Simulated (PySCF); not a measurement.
# Run report: CH₇GeO₂ (charge +1), geometry relaxation

The run: geometry relaxation of CH₇GeO₂, charge +1. Method and program: PBE0-D3(BJ)/def2-SVPD geometry optimisation, gas phase (PySCF 2.14.0).

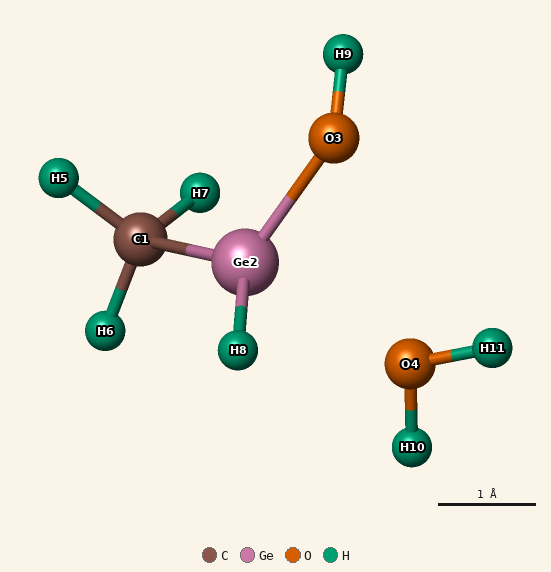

Fig. 1: The structure as given in the input (ball-and-stick view, seen at a tilt; atoms are numbered from 1 in the order of the input). Sticks mark near contacts.

## Key numbers

```json
{"quantity": "outcome", "value": "converged"}
{"quantity": "total energy", "value": "−2268.696554 hartree"}
{"quantity": "point group", "value": "C1"}
{"quantity": "hardware", "value": "1 CPU thread, shared host"}
{"quantity": "wall time", "value": "2.8 min"}
{"quantity": "peak memory", "value": "0.63 GiB"}
```

## The input
```
{"job": {"xc": "PBE0", "basis": "def2-SVPD", "d3": "d3bj", "grid": 2, "kind": "geom"}, "charge": 1, "multiplicity": 1}
C      1.628852    -0.158559    -0.105894
Ge    -0.207329     0.200143    -0.733872
O     -0.910758     1.693252    -0.392892
O     -1.317056    -0.870753     0.839143
H      2.324897     0.423353    -0.708990
H      1.879043    -1.211312    -0.197068
H      1.700430     0.153770     0.936614
H     -1.062620    -0.337343    -1.846482
H     -0.538242     2.421835     0.106136
H     -1.315961    -1.815529     1.039835
H     -2.181255    -0.498857     1.063471
```

The first line tells a small driver script what to run in PySCF; the rest is the geometry in Å.

Run as:
```bash
OMP_NUM_THREADS=1 python <driver script> task.json out
```

## Log
```
step   0  E = -2268.68853679  max force = 0.030459
step   1  E = -2268.69583886  max force = 0.010290
step   2  E = -2268.69622747  max force = 0.002612
step   3  E = -2268.69632493  max force = 0.001306
step   4  E = -2268.69636227  max force = 0.001258
step   5  E = -2268.69638576  max force = 0.000910
step   6  E = -2268.69640781  max force = 0.000526
step   7  E = -2268.69643481  max force = 0.001165
step   8  E = -2268.69646040  max force = 0.001113
step   9  E = -2268.69648646  max force = 0.000723
step  10  E = -2268.69651235  max force = 0.000568
step  11  E = -2268.69653408  max force = 0.000652
step  12  E = -2268.69654757  max force = 0.000463
step  13  E = -2268.69655425  max force = 0.000210
optimisation converged
```

## Trajectory as extended XYZ (Å, eV, eV/Å), 14 frames, from step=0 to step=13
```
11
Properties=species:S:1:pos:R:3:forces:R:3 step=0 energy=-61734.15953
C     1.6288   -0.1586   -0.1059   -1.1164   0.2108  -0.4077
Ge   -0.2073    0.2001   -0.7339    1.1706  -1.5662   0.8878
O    -0.9108    1.6932   -0.3929   -0.8718   1.3399   0.1341
O    -1.3171   -0.8708    0.8391    0.3691   0.4218  -0.4358
H     2.3249    0.4234   -0.7090    0.1840   0.2176  -0.2214
H     1.8790   -1.2113   -0.1971    0.0220  -0.4209  -0.0692
H     1.7004    0.1538    0.9366   -0.0522   0.1077   0.2564
H    -1.0626   -0.3373   -1.8465    0.0653  -0.3275  -0.3374
H    -0.5382    2.4218    0.1061    0.2273   0.0439   0.2086
H    -1.3160   -1.8155    1.0398    0.0057   0.0007  -0.0362
H    -2.1813   -0.4989    1.0635   -0.0035  -0.0278   0.0209
11
Properties=species:S:1:pos:R:3:forces:R:3 step=1 energy=-61734.35823
C     1.5628   -0.1670   -0.1290    0.1553   0.0380   0.0753
Ge   -0.2292    0.1614   -0.6815   -0.5260   0.3734   0.2085
O    -0.9819    1.7160   -0.3347    0.2512  -0.5292  -0.1826
O    -1.2703   -0.7783    0.8185    0.0680   0.0316  -0.0759
H     2.2567    0.4161   -0.7534   -0.0357  -0.0120  -0.0177
H     1.8158   -1.2317   -0.2302   -0.0269  -0.0002  -0.0156
H     1.6830    0.1459    0.9185    0.0057  -0.0159  -0.0253
H    -0.9590   -0.4780   -1.8571    0.0917   0.0737   0.0115
H    -0.4839    2.3542    0.1899    0.0057   0.0059   0.0188
H    -1.2481   -1.7221    1.0321   -0.0158   0.0141  -0.0119
H    -2.1454   -0.4160    1.0263    0.0269   0.0205   0.0150
11
Properties=species:S:1:pos:R:3:forces:R:3 step=2 energy=-61734.36881
C     1.5648   -0.1665   -0.1249    0.0181   0.0253   0.0154
Ge   -0.2354    0.1582   -0.6742   -0.1343   0.0575   0.1170
O    -0.9829    1.6995   -0.3401    0.1045  -0.0929  -0.0440
O    -1.2707   -0.7722    0.8171    0.0365  -0.0079  -0.0308
H     2.2500    0.4195   -0.7552   -0.0153  -0.0059  -0.0178
H     1.8157   -1.2308   -0.2340   -0.0086  -0.0006  -0.0066
H     1.6921    0.1421    0.9222    0.0049  -0.0073  -0.0068
H    -0.9479   -0.4690   -1.8600    0.0385  -0.0023  -0.0460
H    -0.4893    2.3377    0.1891   -0.0331   0.0166   0.0037
H    -1.2549   -1.7160    1.0297   -0.0150  -0.0073  -0.0041
H    -2.1410   -0.4019    1.0299    0.0038   0.0250   0.0200
11
Properties=species:S:1:pos:R:3:forces:R:3 step=3 energy=-61734.37146
C     1.5651   -0.1671   -0.1219   -0.0154   0.0007   0.0014
Ge   -0.2371    0.1540   -0.6673    0.0068  -0.0489   0.0205
O    -0.9789    1.6936   -0.3458    0.0012   0.0671   0.0040
O    -1.2735   -0.7711    0.8181    0.0066  -0.0190  -0.0126
H     2.2424    0.4201   -0.7592   -0.0009  -0.0014  -0.0101
H     1.8148   -1.2310   -0.2363    0.0061  -0.0011   0.0017
H     1.6995    0.1393    0.9245    0.0100  -0.0010  -0.0004
H    -0.9307   -0.4676   -1.8682    0.0182  -0.0127  -0.0141
H    -0.4972    2.3365    0.1886   -0.0246   0.0020  -0.0020
H    -1.2663   -1.7156    1.0285   -0.0136  -0.0046  -0.0056
H    -2.1377   -0.3907    1.0386    0.0056   0.0189   0.0172
11
Properties=species:S:1:pos:R:3:forces:R:3 step=4 energy=-61734.37248
C     1.5675   -0.1703   -0.1194   -0.0251   0.0067   0.0018
Ge   -0.2356    0.1527   -0.6620    0.0462  -0.0509  -0.0135
O    -0.9805    1.6927   -0.3521   -0.0244   0.0647   0.0101
O    -1.2769   -0.7696    0.8182   -0.0069  -0.0208  -0.0019
H     2.2405    0.4154   -0.7629    0.0042   0.0008  -0.0027
H     1.8158   -1.2344   -0.2357    0.0005  -0.0016   0.0024
H     1.7099    0.1359    0.9258    0.0097   0.0041   0.0005
H    -0.9145   -0.4685   -1.8717    0.0019  -0.0152  -0.0008
H    -0.5122    2.3410    0.1872   -0.0039  -0.0033   0.0011
H    -1.2789   -1.7151    1.0249   -0.0112  -0.0003  -0.0073
H    -2.1346   -0.3794    1.0473    0.0091   0.0157   0.0103
11
Properties=species:S:1:pos:R:3:forces:R:3 step=5 energy=-61734.37312
C     1.5690   -0.1708   -0.1168   -0.0094  -0.0023  -0.0011
Ge   -0.2342    0.1482   -0.6594    0.0468  -0.0026  -0.0179
O    -0.9771    1.6919   -0.3571   -0.0407   0.0174  -0.0005
O    -1.2823   -0.7696    0.8172   -0.0052  -0.0101  -0.0015
H     2.2381    0.4122   -0.7671    0.0038  -0.0009   0.0015
H     1.8175   -1.2352   -0.2306    0.0026  -0.0007   0.0055
H     1.7182    0.1397    0.9261    0.0005   0.0054  -0.0003
H    -0.9032   -0.4761   -1.8736   -0.0066  -0.0076   0.0112
H    -0.5163    2.3412    0.1871    0.0143  -0.0088   0.0014
H    -1.2980   -1.7160    1.0192   -0.0138   0.0026  -0.0075
H    -2.1312   -0.3650    1.0544    0.0077   0.0077   0.0091
11
Properties=species:S:1:pos:R:3:forces:R:3 step=6 energy=-61734.37372
C     1.5721   -0.1726   -0.1134    0.0107   0.0047   0.0007
Ge   -0.2302    0.1446   -0.6576    0.0142   0.0202  -0.0247
O    -0.9770    1.6899   -0.3640   -0.0271  -0.0259  -0.0006
O    -1.2884   -0.7675    0.8148    0.0014  -0.0057   0.0060
H     2.2395    0.4051   -0.7706    0.0026  -0.0028   0.0051
H     1.8202   -1.2378   -0.2210   -0.0035   0.0001   0.0059
H     1.7269    0.1452    0.9265   -0.0060   0.0055   0.0004
H    -0.8921   -0.4857   -1.8728   -0.0076  -0.0012   0.0120
H    -0.5222    2.3392    0.1850    0.0230  -0.0027  -0.0004
H    -1.3231   -1.7149    1.0092   -0.0138   0.0029  -0.0071
H    -2.1253   -0.3451    1.0635    0.0062   0.0049   0.0027
11
Properties=species:S:1:pos:R:3:forces:R:3 step=7 energy=-61734.37445
C     1.5759   -0.1727   -0.1081    0.0265   0.0015  -0.0036
Ge   -0.2256    0.1363   -0.6580   -0.0110   0.0409  -0.0171
O    -0.9723    1.6848   -0.3723   -0.0140  -0.0599   0.0051
O    -1.2979   -0.7657    0.8109    0.0190   0.0105   0.0080
H     2.2421    0.3963   -0.7744   -0.0011  -0.0049   0.0058
H     1.8250   -1.2390   -0.2018   -0.0044   0.0004   0.0081
H     1.7334    0.1597    0.9267   -0.0150   0.0032   0.0016
H    -0.8831   -0.5031   -1.8709   -0.0044   0.0066   0.0070
H    -0.5170    2.3315    0.1796    0.0222   0.0034  -0.0096
H    -1.3651   -1.7137    0.9935   -0.0165   0.0022  -0.0065
H    -2.1147   -0.3140    1.0744   -0.0011  -0.0039   0.0013
11
Properties=species:S:1:pos:R:3:forces:R:3 step=8 energy=-61734.37515
C     1.5793   -0.1736   -0.1020    0.0285   0.0032  -0.0030
Ge   -0.2206    0.1280   -0.6604   -0.0371   0.0293  -0.0136
O    -0.9683    1.6779   -0.3805    0.0070  -0.0572   0.0194
O    -1.3058   -0.7624    0.8067    0.0289   0.0151   0.0167
H     2.2476    0.3849   -0.7752   -0.0021  -0.0054   0.0049
H     1.8286   -1.2413   -0.1775   -0.0054  -0.0001   0.0076
H     1.7335    0.1755    0.9277   -0.0142   0.0004   0.0027
H    -0.8774   -0.5203   -1.8686    0.0033   0.0085  -0.0033
H    -0.5066    2.3236    0.1676    0.0104   0.0120  -0.0200
H    -1.4092   -1.7096    0.9752   -0.0129  -0.0021  -0.0077
H    -2.1006   -0.2822    1.0865   -0.0063  -0.0037  -0.0036
11
Properties=species:S:1:pos:R:3:forces:R:3 step=9 energy=-61734.37585
C     1.5816   -0.1752   -0.0946    0.0128   0.0025  -0.0018
Ge   -0.2165    0.1187   -0.6640   -0.0372   0.0032  -0.0059
O    -0.9631    1.6697   -0.3876    0.0184  -0.0312   0.0298
O    -1.3113   -0.7591    0.8039    0.0330   0.0213   0.0209
H     2.2545    0.3716   -0.7724   -0.0012  -0.0045   0.0020
H     1.8302   -1.2442   -0.1488   -0.0036  -0.0012   0.0052
H     1.7271    0.1917    0.9303   -0.0074  -0.0020   0.0028
H    -0.8749   -0.5369   -1.8671    0.0103   0.0058  -0.0124
H    -0.4893    2.3186    0.1467   -0.0045   0.0158  -0.0263
H    -1.4543   -1.7039    0.9560   -0.0090  -0.0041  -0.0103
H    -2.0833   -0.2505    1.0972   -0.0115  -0.0055  -0.0040
11
Properties=species:S:1:pos:R:3:forces:R:3 step=10 energy=-61734.37656
C     1.5824   -0.1789   -0.0857   -0.0083   0.0023   0.0033
Ge   -0.2129    0.1102   -0.6675   -0.0250  -0.0225  -0.0008
O    -0.9585    1.6616   -0.3940    0.0201   0.0061   0.0292
O    -1.3140   -0.7543    0.8030    0.0229   0.0177   0.0259
H     2.2626    0.3555   -0.7657    0.0011  -0.0030  -0.0011
H     1.8280   -1.2494   -0.1185   -0.0007  -0.0022   0.0009
H     1.7168    0.2043    0.9349    0.0035  -0.0031   0.0013
H    -0.8719   -0.5509   -1.8671    0.0136  -0.0010  -0.0153
H    -0.4712    2.3201    0.1158   -0.0148   0.0136  -0.0237
H    -1.4949   -1.6954    0.9368   -0.0015  -0.0068  -0.0133
H    -2.0659   -0.2223    1.1073   -0.0111  -0.0011  -0.0064
11
Properties=species:S:1:pos:R:3:forces:R:3 step=11 energy=-61734.37715
C     1.5823   -0.1844   -0.0760   -0.0223   0.0025   0.0071
Ge   -0.2101    0.1035   -0.6684   -0.0012  -0.0335   0.0002
O    -0.9550    1.6557   -0.3997    0.0092   0.0279   0.0173
O    -1.3146   -0.7488    0.8048    0.0095   0.0167   0.0225
H     2.2696    0.3384   -0.7574    0.0033  -0.0011  -0.0032
H     1.8228   -1.2564   -0.0921    0.0014  -0.0027  -0.0030
H     1.7090    0.2107    0.9411    0.0109  -0.0020  -0.0001
H    -0.8662   -0.5618   -1.8674    0.0107  -0.0069  -0.0102
H    -0.4580    2.3285    0.0811   -0.0132   0.0061  -0.0127
H    -1.5265   -1.6860    0.9208    0.0017  -0.0046  -0.0135
H    -2.0526   -0.1991    1.1125   -0.0099  -0.0024  -0.0044
11
Properties=species:S:1:pos:R:3:forces:R:3 step=12 energy=-61734.37752
C     1.5821   -0.1897   -0.0677   -0.0187   0.0009   0.0083
Ge   -0.2077    0.0997   -0.6668    0.0103  -0.0175   0.0006
O    -0.9526    1.6534   -0.4054   -0.0022   0.0238   0.0009
O    -1.3159   -0.7424    0.8077   -0.0044   0.0087   0.0183
H     2.2741    0.3242   -0.7512    0.0024  -0.0004  -0.0032
H     1.8172   -1.2630   -0.0748    0.0023  -0.0018  -0.0037
H     1.7079    0.2121    0.9469    0.0096  -0.0005  -0.0014
H    -0.8577   -0.5702   -1.8671    0.0043  -0.0085  -0.0013
H    -0.4522    2.3384    0.0537   -0.0034  -0.0015  -0.0018
H    -1.5458   -1.6772    0.9098    0.0038  -0.0034  -0.0104
H    -2.0487   -0.1848    1.1143   -0.0039   0.0002  -0.0062
11
Properties=species:S:1:pos:R:3:forces:R:3 step=13 energy=-61734.37770
C     1.5826   -0.1937   -0.0612   -0.0063   0.0002   0.0054
Ge   -0.2054    0.0971   -0.6638    0.0108  -0.0029  -0.0009
O    -0.9505    1.6527   -0.4111   -0.0064   0.0066  -0.0092
O    -1.3190   -0.7368    0.8102   -0.0035   0.0085   0.0091
H     2.2765    0.3132   -0.7481    0.0007   0.0000  -0.0016
H     1.8137   -1.2680   -0.0631    0.0009  -0.0005  -0.0020
H     1.7116    0.2128    0.9510    0.0043   0.0007  -0.0010
H    -0.8494   -0.5787   -1.8644   -0.0009  -0.0055   0.0037
H    -0.4496    2.3450    0.0361    0.0045  -0.0039   0.0049
H    -1.5601   -1.6698    0.9027    0.0002   0.0007  -0.0052
H    -2.0498   -0.1732    1.1112   -0.0043  -0.0038  -0.0030
```

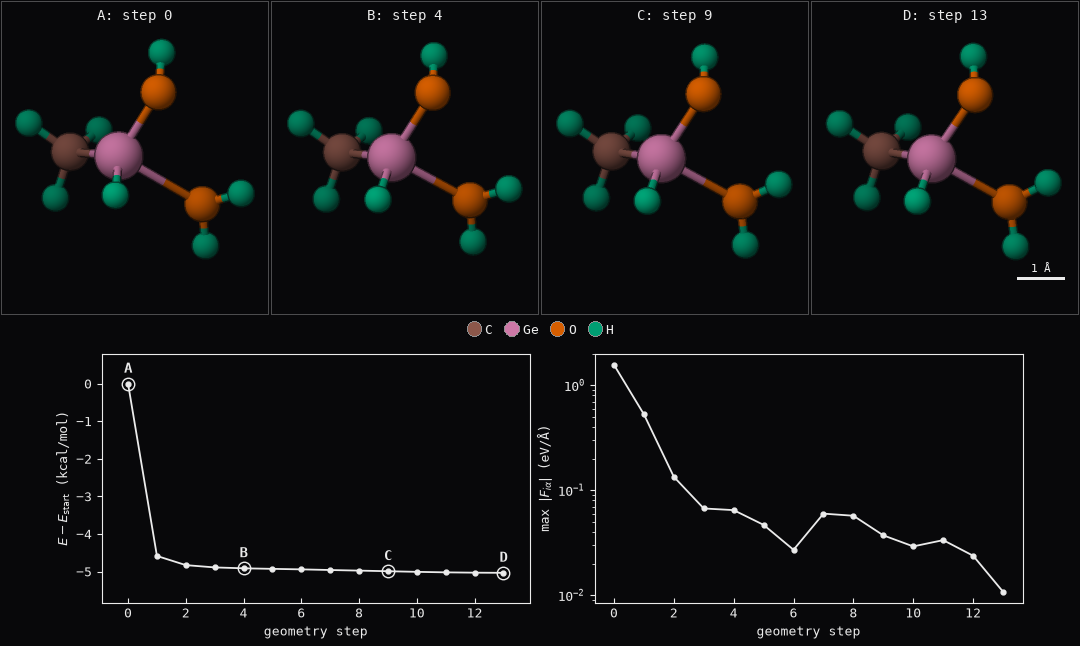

Fig. 2: Frames of the relaxation (ball-and-stick view, seen at a tilt) above the curves, on which the letters mark them (steps are counted from 0).

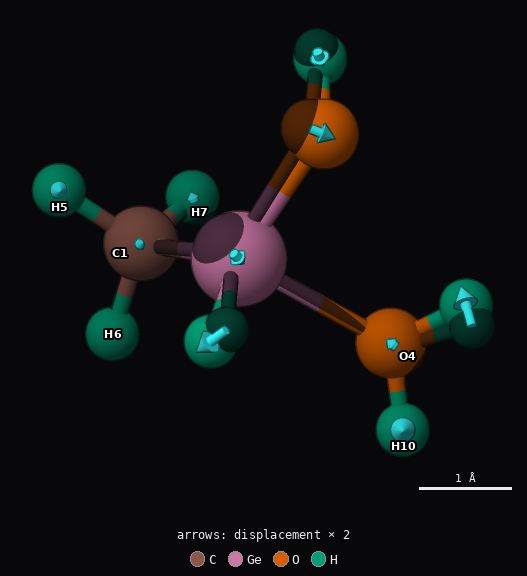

Fig. 3: Start (faint) and end (solid) with the displacements as teal arrows, magnified 2 times (ball-and-stick view, seen at a tilt). The two geometries are laid on each other by the best rigid fit. Over 13 geometry steps the energy falls by 5.03 kcal/mol. The largest force component goes from 1.6 to 0.011 eV/Å. The largest moves after the best rigid fit, 0.27 Å, are those of H10 and H11. Largest moves by element: H 0.27 Å, O 0.16 Å, Ge 0.11 Å, C 0.05 Å. Among the contacts that change: Ge2–O4 2.203 → 2.027 Å, C1–Ge2 1.973 → 1.909 Å, Ge2–O3 1.685 → 1.743 Å, Ge2–H8 1.503 → 1.521 Å. Among the angles that change: C1–Ge2–H8 134.4° → 125.3°, Ge2–O3–H9 128.1° → 119.1°, O3–Ge2–H8 103.2° → 109.3°. (Atoms are counted from 1 in the order of the input.)

Hardware: one thread of Arm Neoverse V1. The machine was shared with other jobs.
